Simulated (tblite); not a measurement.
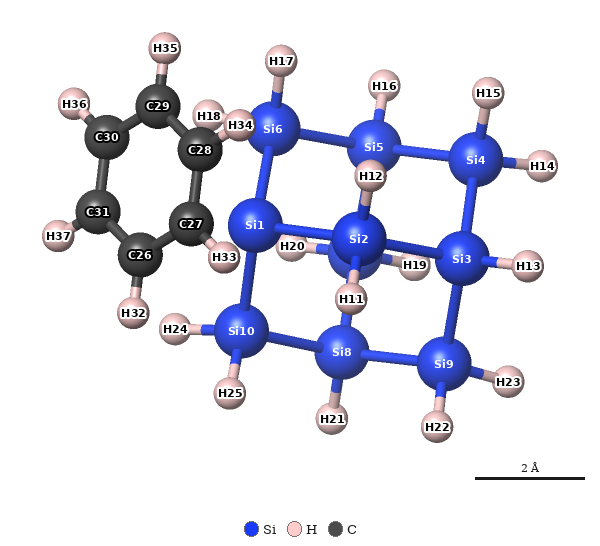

Fig. 1: The structure (ball-and-stick view, seen at a tilt; atoms are numbered from 1 in the order of the input). Bond lengths as drawn: C–C 1.38 to 1.39 Å, C–H 1.08 Å, H–Si 1.47 to 1.48 Å and Si–Si 2.33 to 2.35 Å.

# Frequency calculation, with input and output: C₆H₂₁Si₁₀

C₆H₂₁Si₁₀, multiplicity 2, SMILES [SiH2]1[Si]2[SiH2][SiH]3[SiH2][SiH]1[SiH2][SiH]([SiH2]2)[SiH2]3.c1ccccc1, computed with GFN2-xTB harmonic vibrations, gas phase (tblite 0.8.0).

**Input**
```
{"job": {"kind": "ir", "xc": "GFN2-xTB", "basis": "xTB"}, "charge": 0, "multiplicity": 2, "parts": [{"atoms": "0-24", "charge": 0, "multiplicity": 2}, {"atoms": "25-36", "charge": 0, "multiplicity": 1}]}
Si    -1.408816    -0.703411    -1.910774
Si     0.417187    -2.123557    -1.642269
Si     1.756640    -1.492465     0.185698
Si     0.431995    -1.543226     2.112612
Si    -1.368247    -0.066467     1.905862
Si    -2.655566    -0.738290     0.055955
Si    -0.589152     2.100224     1.499375
Si     0.739667     2.157795    -0.424001
Si     2.536221     0.678764    -0.195452
Si    -0.573925     1.449329    -2.240574
H      1.238900    -2.157585    -2.861442
H     -0.016693    -3.519234    -1.485139
H      2.901279    -2.408655     0.351396
H      1.224266    -1.234734     3.309621
H     -0.048976    -2.907049     2.372131
H     -2.175059    -0.082796     3.140667
H     -3.212980    -2.079002     0.289637
H     -3.852747     0.107816    -0.057582
H      0.147999     2.613507     2.660643
H     -1.714932     3.035775     1.374722
H      1.243560     3.527692    -0.638681
H      3.391030     0.717656    -1.389347
H      3.439884     1.113771     0.877101
H     -1.655167     2.415436    -2.484811
H      0.215957     1.515738    -3.479812
C     -1.998144    -1.870672    -5.239782
C     -1.518033    -3.121973    -4.892560
C     -2.300113    -3.977661    -4.135304
C     -3.562387    -3.582645    -3.725978
C     -4.043298    -2.331680    -4.073759
C     -3.260729    -1.475112    -4.829708
H     -1.389086    -1.203147    -5.831211
H     -0.535026    -3.432229    -5.214230
H     -1.926664    -4.955200    -3.867649
H     -4.174436    -4.252174    -3.139450
H     -5.028781    -2.024523    -3.756059
H     -3.636036    -0.499783    -5.102218
```

The first line tells a small driver script what to run in tblite; the rest is the geometry in Å.

Run on 1 CPU thread, shared host.

Run as:
```bash
OMP_NUM_THREADS=1 python <driver script> task.json out
```

**The program's output**
```
mode    cm-1     km/mol
  1     -12.9      0.00
  2     -11.0      0.08
  3      -6.3      0.01
  4      18.3      0.12
  5      32.8      0.14
  6      49.9      0.35
  7      74.5      0.01
  8      74.9      0.00
  9      78.6      0.00
 10      87.6      0.07
 11      87.9      0.05
 12     105.1      4.49
 13     105.8      5.09
 14     106.1      4.17
 15     156.7      1.43
 16     156.9      1.41
 17     159.4      0.72
 18     230.0      0.02
 19     304.8      0.01
 20     305.3      0.01
 21     305.8      0.07
 22     315.2      0.03
 23     315.5      0.02
 24     316.2      0.00
 25     321.6      0.37
 26     341.4     27.64
 27     342.4     27.25
 28     345.2     36.76
 29     362.0      0.06
 30     364.0      0.06
 31     390.3      1.19
 32     391.6      0.94
 33     441.1      3.42
 34     444.6      0.27
 35     446.0      0.28
 36     448.9      0.00
 37     456.1      0.52
 38     457.3      0.63
 39     464.7      0.62
 40     465.3      0.88
 41     467.0      0.95
 42     499.2      0.04
 43     515.4      8.66
 44     516.5      6.81
 45     521.4      0.72
 46     522.8      0.25
 47     526.4      0.46
 48     537.8     26.06
 49     538.3     31.37
 50     549.9     97.86
 51     553.8      0.10
 52     572.7     26.55
 53     573.7     24.60
 54     578.6      0.02
 55     578.7      0.03
 56     624.0    632.06
 57     624.4    498.98
 58     624.8    567.36
 59     654.7      0.04
 60     688.3     42.59
 61     829.7      2.08
 62     831.0      0.63
 63     834.3    615.15
 64     835.7    625.25
 65     836.3    635.26
 66     858.3      0.35
 67     877.7      0.12
 68     878.8      0.20
 69     926.0      0.06
 70     926.1      0.01
 71     933.5      0.00
 72     957.1      0.00
 73    1066.0      3.08
 74    1089.6      0.14
 75    1089.9      0.13
 76    1175.5      0.05
 77    1197.4      0.08
 78    1197.5      0.05
 79    1303.2      0.00
 80    1320.8      0.12
 81    1459.3      0.40
 82    1459.6      0.22
 83    1598.8      0.03
 84    1599.1      0.04
 85    2080.9    152.66
 86    2085.5    488.08
 87    2087.3    496.18
 88    2131.1      0.91
 89    2139.0     50.97
 90    2140.8     94.31
 91    2147.5     77.82
 92    2148.8    134.58
 93    2149.7    147.01
 94    2163.1     99.58
 95    2164.5    178.10
 96    2165.5    365.67
 97    2171.3    367.69
 98    2172.1    430.05
 99    2180.3    930.13
100    3072.9      0.32
101    3076.3      0.22
102    3077.3      0.63
103    3087.7     68.07
104    3088.9     63.07
105    3096.8      1.34
```

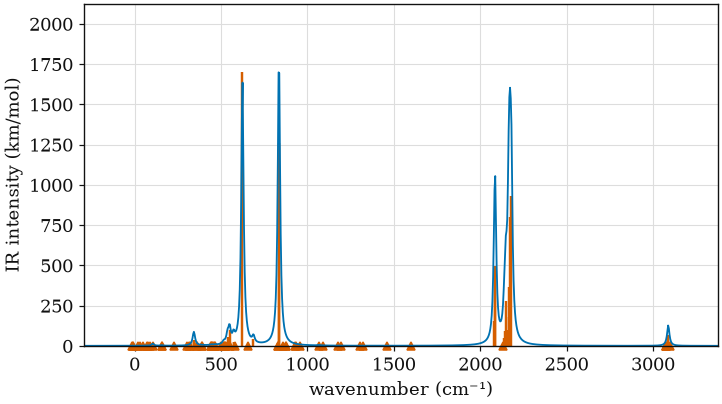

Fig. 2: Harmonic infrared spectrum, unscaled: sticks (degenerate modes added up, dark ones marked on the axis) with a Lorentzian envelope of 16 cm⁻¹ full width, scaled to the tallest stick; imaginary modes are drawn at negative wavenumbers. 105 modes from 13i to 3097 cm⁻¹, 2 imaginary beyond 8i (13i, 11i cm⁻¹): not a minimum. The strongest line is at 624 cm⁻¹ (1698 km/mol).

**Key numbers**

| quantity | value |
| --- | --- |
| outcome | converged |
| wall time | 23 s |
| peak memory | 0.19 GiB |

Hardware used: one thread of Intel Xeon 6975P-C. The machine was shared with other jobs.
